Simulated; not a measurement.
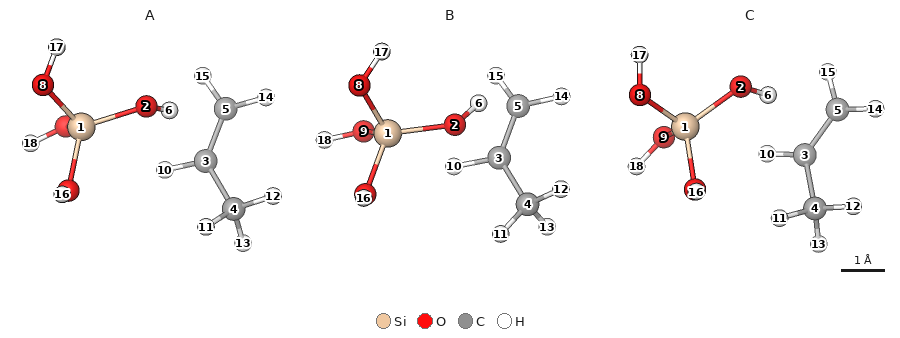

3 geometries from one relaxation of C3H10O4Si (started from a transition state, displaced along its imaginary mode), in shuffled order. The picture is a ball-and-stick view, seen at a tilt.

The calculation used an electronic-structure code, RKS PBE0-D4/def2-TZVP. Set-up: force threshold 0.005 eV/Å; at most 200 steps.

Q: Put them in the order of the run, from the start to the converged end.

A: B, A, C. They are steps 0, 9, 31, at +120.2 kJ/mol, +3.00 kJ/mol relative to the last. After 31 geometry steps the energy has fallen by 120.2 kJ/mol. Largest force component: 2.9 eV/Å at the start, 0.0047 eV/Å at the end. An H atom moves most after the best rigid fit: 1.00 Å. By element the largest moves are H 1.00 Å, O 0.97 Å, C 0.47 Å, Si 0.20 Å. Near-neighbour distances that change, for instance: C–H 1.628 → 2.317 Å, H–O 1.108 → 0.968 Å, C–H 1.137 → 1.088 Å, C–C 1.460 → 1.489 Å. Among the angles between lasting bonds that change: Si–O–H 126.4° → 117.1°, C–C–H 101.9° → 110.5°, C–C–H 116.5° → 110.9°. Among other motions, groups turn about O–Si by about 65°, C–C by about 25°.

Timing: the PBE0-D4/def2-TZVP run behind this (18 atoms in its input) took 42 s of wall time on one NVIDIA H100 GPU, with 2 threads of AMD EPYC 7R13. The host and GPU were shared with other jobs. The program was a development build.
